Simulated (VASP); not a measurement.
# BeTe in VASP: how settings move the PBE single point

The PBE single point of zincblende BeTe, under +1.0 % equal strain in all directions is repeated with altered inputs. Which of them can be trusted?

Code: VASP 6.6.1. PAW datasets, plane waves. (Simulation; spin polarisation is off.)

**1. The structure to begin with**

The cell comes from an earlier relaxation with r2SCAN in another program.

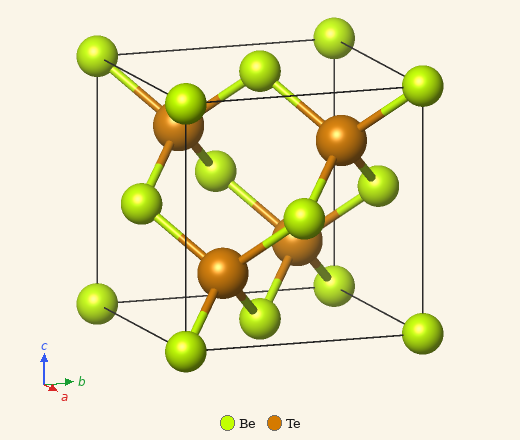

The cell seen slightly off an axis (beryllium green, tellurium orange). The conventional cell is drawn.

Coordinates:

```cif
data_structure
_symmetry_space_group_name_H-M 'P 1'
_symmetry_Int_Tables_number 1
_cell_length_a 4.0403
_cell_length_b 4.0403
_cell_length_c 4.0403
_cell_angle_alpha 60.000
_cell_angle_beta 60.000
_cell_angle_gamma 60.000
_cell_volume 46.64
loop_
_atom_site_label
_atom_site_type_symbol
_atom_site_fract_x
_atom_site_fract_y
_atom_site_fract_z
_atom_site_occupancy
Be1 Be 0.00000 0.00000 0.00000 1
Te1 Te 0.25000 0.25000 0.25000 1
```

**2. Reference**

The input, INCAR:

```
ENCUT = 520.000000
SIGMA = 0.020000
EDIFF = 1.00e-07
GGA = PE
PREC = Accurate
IBRION = -1
ISIF = 2
ISMEAR = -1
NBANDS = 11
NELM = 120
NSW = 0
LASPH = .TRUE.
LCHARG = .FALSE.
LWAVE = .FALSE.
LREAL = .FALSE.
```

The input, KPOINTS:

```
KPOINTS created by Atomic Simulation Environment
0
Gamma
8 8 8
0 0 0
```

The input, POSCAR:

```
Be Te
 1.0000000000000000
     0.0000000000000000    2.8569098617000002    2.8569098617000002
     2.8569098617000002    0.0000000000000000    2.8569098617000002
     2.8569098617000002    2.8569098617000002    0.0000000000000000
 Be  Te
   1   1
Cartesian
  0.0000000000000000  0.0000000000000000  0.0000000000000000
  1.4284549308499999  1.4284549308499999  1.4284549308499999
```

A file KPOINTS_OPT adds named points for the levels; it doesn't enter the self-consistent loop.

Potentials: the recommended PBE PAW datasets, 8 valence electrons.

Command:

```bash
$ mpirun -np 1 vasp_std
```

The closing lines of the self-consistent loop in OSZICAR:

```text
DAV:  11    -0.761997792981E+01   -0.29201E-05   -0.26737E-06   824   0.976E-03    0.810E-03
DAV:  12    -0.761997987860E+01   -0.19488E-05   -0.40382E-06   683   0.113E-02    0.352E-03
DAV:  13    -0.761997992425E+01   -0.45651E-07   -0.24436E-08   768   0.109E-03
   1 F= -.76199799E+01 E0= -.76199799E+01  d E =-.407455E-11
```

It took 14 s on 1 MPI rank of Intel Xeon Platinum 8488C, shared host; peak memory 0.18 GiB.

Values of the reference: energy (σ→0) -7.6200 eV, pressure -1.29 GPa, gap on the mesh 2.08 eV.

**3. Try 1**

The input, INCAR:

```
ENCUT = 520.000000
SIGMA = 0.020000
EDIFF = 1.00e-07
GGA = PE
IBRION = -1
ISIF = 2
ISMEAR = -1
NELM = 120
NSW = 0
LASPH = .TRUE.
LCHARG = .FALSE.
LWAVE = .FALSE.
LREAL = .FALSE.
NELMIN = 8
PREC = High
NBANDS = 5
```

KPOINTS is that of step 2.

POSCAR is that of step 2.

Command:

```bash
$ mpirun -np 1 vasp_std
```

Printed to the terminal (iteration lines stand in OSZICAR):

```text
POSCAR found type information on POSCAR BeTe
 POSCAR found :  2 types and       2 ions
 LDA part: xc-table for (Slater+PW92), standard interpolation
 POSCAR, INCAR and KPOINTS ok, starting setup
 FFT: planning ... GRIDC
 FFT: planning ... GRID_SOFT
 FFT: planning ... GRID
 WAVECAR not read
 entering main loop
```

OSZICAR:

```text
N       E                     dE             d eps       ncg     rms          rms(c)
DAV:   1     0.277421569546E+02    0.27742E+02   -0.31179E+03   290   0.125E+03
DAV:   2    -0.631720881307E+01   -0.34059E+02   -0.32838E+02   425   0.156E+02
DAV:   3    -0.770236283355E+01   -0.13852E+01   -0.13270E+01   345   0.423E+01
DAV:   4    -0.772190549636E+01   -0.19543E-01   -0.19543E-01   470   0.558E+00
DAV:   5    -0.772202512714E+01   -0.11963E-03   -0.11963E-03   445   0.271E-01    0.386E+00
DAV:   6    -0.764340531226E+01    0.78620E-01   -0.10428E-01   320   0.260E+00    0.236E+00
DAV:   7    -0.761915796987E+01    0.24247E-01   -0.97483E-02   330   0.267E+00    0.391E-01
DAV:   8    -0.761970787986E+01   -0.54991E-03   -0.46443E-03   355   0.752E-01    0.613E-02
DAV:   9    -0.761996783741E+01   -0.25996E-03   -0.39660E-04   415   0.236E-01    0.293E-02
DAV:  10    -0.761997646462E+01   -0.86272E-05   -0.31219E-05   390   0.495E-02    0.208E-02
DAV:  11    -0.761998447388E+01   -0.80093E-05   -0.77832E-06   335   0.323E-02    0.431E-03
DAV:  12    -0.761998570177E+01   -0.12279E-05   -0.26197E-06   440   0.176E-02    0.100E-03
DAV:  13    -0.761998588136E+01   -0.17959E-06   -0.13439E-07   325   0.419E-03    0.380E-04
DAV:  14    -0.761998588154E+01   -0.18730E-09   -0.19588E-09   170   0.574E-04
   1 F= -.76199859E+01 E0= -.76199859E+01  d E =-.329317E-11
```

From OUTCAR:

```text
k-points           NKPTS =     29   k-points in BZ     NKDIM =     29   number of bands    NBANDS=      5

   NELECT =       8.0000    total number of electrons

   dimension x,y,z NGX =    30 NGY =   30 NGZ =   30
   dimension x,y,z NGXF=    36 NGYF=   36 NGZF=   36

  energy-cutoff  :      520.00
  volume of cell :       46.64
      direct lattice vectors                 reciprocal lattice vectors
     0.000000000  2.856909862  2.856909862    -0.175014272  0.175014272  0.175014272
     2.856909862  0.000000000  2.856909862     0.175014272 -0.175014272  0.175014272
     2.856909862  2.856909862  0.000000000     0.175014272  0.175014272 -0.175014272

 k-points in reciprocal lattice and weights: KPOINTS created by Atomic Simulation Env
   0.00000000  0.00000000  0.00000000       0.002
   0.12500000  0.00000000  0.00000000       0.016
   0.25000000  0.00000000  0.00000000       0.016
   0.37500000  0.00000000  0.00000000       0.016
   0.50000000  0.00000000  0.00000000       0.008
   0.12500000  0.12500000  0.00000000       0.012
   0.25000000  0.12500000  0.00000000       0.047
   0.37500000  0.12500000  0.00000000       0.047
[... 21 more k-points ...]

 E-fermi :   5.0461

 k-point     1 :       0.0000    0.0000    0.0000
  band No.  band energies     occupation
      1      -7.3974      2.00000
      2       4.6225      2.00000
      3       4.6225      2.00000
      4       4.6225      2.00000
      5       8.1333      0.00000

 k-point     2 :       0.1250    0.0000    0.0000
  band No.  band energies     occupation
      1      -7.2590      2.00000
      2       3.3615      2.00000
      3       4.4054      2.00000
      4       4.4054      2.00000
      5       8.0744      0.00000

 k-point     3 :       0.2500    0.0000    0.0000
  band No.  band energies     occupation
      1      -6.8795      2.00000
      2       1.4483      2.00000
      3       3.9947      2.00000
      4       3.9947      2.00000
      5       7.8365      0.00000

 k-point     4 :       0.3750    0.0000    0.0000
  band No.  band energies     occupation
      1      -6.4031      2.00000
      2      -0.0514      2.00000
      3       3.6757      2.00000
      4       3.6757      2.00000
      5       7.6504      0.00000

 k-point     5 :       0.5000    0.0000    0.0000
  band No.  band energies     occupation
      1      -6.1588      2.00000
      2      -0.6475      2.00000
      3       3.5606      2.00000
      4       3.5606      2.00000
      5       7.5839      0.00000

 k-point     6 :       0.1250    0.1250    0.0000
  band No.  band energies     occupation
      1      -7.2126      2.00000
      2       3.5409      2.00000
      3       4.0138      2.00000
      4       4.0138      2.00000
      5       7.8971      0.00000

 k-point     7 :       0.2500    0.1250    0.0000
  band No.  band energies     occupation
      1      -6.9117      2.00000
      2       2.0036      2.00000
      3       3.5584      2.00000
      4       3.6987      2.00000
      5       7.9931      0.00000

[... the tables of k-points 8 to 29 left out ...]

  Total       -0.3750066     -0.3750066     -0.3750066      0.0000000      0.0000000      0.0000000
  in kB      -12.8833822    -12.8833822    -12.8833822      0.0000000      0.0000000      0.0000000
  external PRESSURE =     -12.8833822 kB  Pullay stress =       0.0000000 kB

 POSITION                                       TOTAL-FORCE (eV/Angst)
 -----------------------------------------------------------------------------------
      0.00000      0.00000      0.00000         0.000000      0.000000      0.000000
      1.42845      1.42845      1.42845        -0.000000     -0.000000     -0.000000
 -----------------------------------------------------------------------------------
    total drift:                                0.000000      0.000000      0.000000

  FREE ENERGIE OF THE ION-ELECTRON SYSTEM (eV)
  ---------------------------------------------------
  free  energy   TOTEN  =        -7.6199858815 eV

  energy  without entropy=       -7.6199858815  energy(sigma->0) =       -7.61998588
```

Wall time 7 s (1 MPI rank of Intel Xeon Platinum 8488C, shared host); peak memory 0.12 GiB.

Changed: NELMIN = 8, PREC = High, NBANDS = 5. VASP runs to the end. Against the reference the energy moves by less than 0.1 meV/atom.

**4. Try 2**

The input, INCAR:

```
ENCUT = 520.000000
SIGMA = 0.020000
EDIFF = 1.00e-07
GGA = PE
IBRION = -1
ISIF = 2
ISMEAR = -1
NELM = 120
NSW = 0
LASPH = .TRUE.
LCHARG = .FALSE.
LWAVE = .FALSE.
LREAL = .FALSE.
NBANDS = 16
PREC = Normal
```

KPOINTS is that of step 2.

POSCAR is that of step 2.

Command:

```bash
$ mpirun -np 1 vasp_std
```

Printed to the terminal (iteration lines stand in OSZICAR):

```text
POSCAR found type information on POSCAR BeTe
 POSCAR found :  2 types and       2 ions
 LDA part: xc-table for (Slater+PW92), standard interpolation
 POSCAR, INCAR and KPOINTS ok, starting setup
 FFT: planning ... GRIDC
 FFT: planning ... GRID_SOFT
 FFT: planning ... GRID
 WAVECAR not read
 entering main loop
```

OSZICAR:

```text
N       E                     dE             d eps       ncg     rms          rms(c)
DAV:   1     0.170840173861E+02    0.17084E+02   -0.31618E+03   928   0.409E+02
DAV:   2    -0.667436575914E+01   -0.23758E+02   -0.22533E+02  1256   0.718E+01
DAV:   3    -0.770987561512E+01   -0.10355E+01   -0.10339E+01  1216   0.146E+01
DAV:   4    -0.772176503314E+01   -0.11889E-01   -0.11889E-01  1192   0.176E+00
DAV:   5    -0.772200949827E+01   -0.24447E-03   -0.24446E-03  1272   0.257E-01    0.387E+00
DAV:   6    -0.764334688340E+01    0.78663E-01   -0.78140E-02  1184   0.816E-01    0.233E+00
DAV:   7    -0.761881044462E+01    0.24536E-01   -0.74232E-02  1232   0.887E-01    0.402E-01
DAV:   8    -0.761964783627E+01   -0.83739E-03   -0.50804E-03  1184   0.294E-01    0.723E-02
DAV:   9    -0.761989868559E+01   -0.25085E-03   -0.29692E-04  1160   0.738E-02    0.324E-02
DAV:  10    -0.761997234568E+01   -0.73660E-04   -0.79464E-05  1120   0.348E-02    0.162E-02
DAV:  11    -0.761997384923E+01   -0.15036E-05   -0.21133E-06  1288   0.645E-03    0.104E-02
DAV:  12    -0.761997640289E+01   -0.25537E-05   -0.49121E-06  1072   0.907E-03    0.392E-03
DAV:  13    -0.761997650463E+01   -0.10173E-06   -0.39105E-08  1184   0.894E-04    0.189E-03
DAV:  14    -0.761997662809E+01   -0.12346E-06   -0.97899E-09   952   0.434E-04    0.406E-04
DAV:  15    -0.761997665364E+01   -0.25558E-07   -0.17297E-09   600   0.187E-04
   1 F= -.76199767E+01 E0= -.76199767E+01  d E =-.478861E-12
```

OUTCAR, selected sections:

```text
k-points           NKPTS =     29   k-points in BZ     NKDIM =     29   number of bands    NBANDS=     16

   NELECT =       8.0000    total number of electrons

   dimension x,y,z NGX =    24 NGY =   24 NGZ =   24
   dimension x,y,z NGXF=    48 NGYF=   48 NGZF=   48

  energy-cutoff  :      520.00
  volume of cell :       46.64
      direct lattice vectors                 reciprocal lattice vectors
     0.000000000  2.856909862  2.856909862    -0.175014272  0.175014272  0.175014272
     2.856909862  0.000000000  2.856909862     0.175014272 -0.175014272  0.175014272
     2.856909862  2.856909862  0.000000000     0.175014272  0.175014272 -0.175014272

 k-points in reciprocal lattice and weights: KPOINTS created by Atomic Simulation Env
   0.00000000  0.00000000  0.00000000       0.002
   0.12500000  0.00000000  0.00000000       0.016
   0.25000000  0.00000000  0.00000000       0.016
   0.37500000  0.00000000  0.00000000       0.016
   0.50000000  0.00000000  0.00000000       0.008
   0.12500000  0.12500000  0.00000000       0.012
   0.25000000  0.12500000  0.00000000       0.047
   0.37500000  0.12500000  0.00000000       0.047
[... 21 more k-points ...]

 E-fermi :   5.0864

 k-point     1 :       0.0000    0.0000    0.0000
  band No.  band energies     occupation
      1      -7.3974      2.00000
      2       4.6225      2.00000
      3       4.6225      2.00000
      4       4.6225      2.00000
      5       8.1333      0.00000
      6       8.2655      0.00000
      7       8.2655      0.00000
      8       8.2655      0.00000
      9      12.8725      0.00000
     10      14.7767      0.00000
     11      14.7767      0.00000
     12      15.8419      0.00000
     13      15.8419      0.00000
     14      15.8419      0.00000
     15      19.6021      0.00000
     16      27.2047      0.00000

 k-point     2 :       0.1250    0.0000    0.0000
  band No.  band energies     occupation
      1      -7.2590      2.00000
      2       3.3615      2.00000
      3       4.4054      2.00000
      4       4.4054      2.00000
      5       8.0744      0.00000
      6       8.5880      0.00000
      7       8.5880      0.00000
      8       9.4956      0.00000
      9      13.2988      0.00000
     10      13.9021      0.00000
     11      13.9021      0.00000
     12      15.5002      0.00000
     13      17.3483      0.00000
     14      17.3483      0.00000
     15      20.6399      0.00000
     16      25.6233      0.00000

 k-point     3 :       0.2500    0.0000    0.0000
  band No.  band energies     occupation
      1      -6.8795      2.00000
      2       1.4483      2.00000
      3       3.9947      2.00000
      4       3.9947      2.00000
      5       7.8365      0.00000
      6       9.0995      0.00000
      7       9.0995      0.00000
      8      11.4252      0.00000
      9      13.6171      0.00000
     10      13.6276      0.00000
     11      13.6276      0.00000
     12      16.0783      0.00000
     13      19.6363      0.00000
     14      19.6363      0.00000
     15      22.3933      0.00000
     16      22.6253      0.00000

[... the tables of k-points 4 to 29 left out ...]

  Total       -0.3753793     -0.3753793     -0.3753793      0.0000000     -0.0000000      0.0000000
  in kB      -12.8961851    -12.8961851    -12.8961851      0.0000000     -0.0000000      0.0000000
  external PRESSURE =     -12.8961851 kB  Pullay stress =       0.0000000 kB

 POSITION                                       TOTAL-FORCE (eV/Angst)
 -----------------------------------------------------------------------------------
      0.00000      0.00000      0.00000        -0.000000     -0.000000     -0.000000
      1.42845      1.42845      1.42845         0.000000      0.000000      0.000000
 -----------------------------------------------------------------------------------
    total drift:                                0.000000      0.000000      0.000000

  FREE ENERGIE OF THE ION-ELECTRON SYSTEM (eV)
  ---------------------------------------------------
  free  energy   TOTEN  =        -7.6199766536 eV

  energy  without entropy=       -7.6199766536  energy(sigma->0) =       -7.61997665
```

It took 7.7 s on 1 MPI rank of Intel Xeon Platinum 8488C, shared host; peak memory 0.15 GiB.

Changed: NBANDS = 16, PREC = Normal. The run ends normally. Against the reference the energy moves by less than 0.1 meV/atom.

**5. Comparison**

| run | changed | ending | energy change (meV/atom) | pressure (GPa) | gap on the mesh (eV; negative: overlap) | electronic steps | time | usable |
| --- | --- | --- | --- | --- | --- | --- | --- | --- |
| ref. | – | converged | 0 | -1.3 | 2.08 | 13 | 14 s | yes |
| 1 | NELMIN = 8, PREC = High, NBANDS = 5 | converged | 0.0 | -1.3 | 2.08 | 14 | 7 s | yes |
| 2 | NBANDS = 16, PREC = Normal | converged | 0.0 | -1.3 | 2.08 | 15 | 7.7 s | yes |

**Reading.** Of 2 altered inputs, 2 gave usable results.
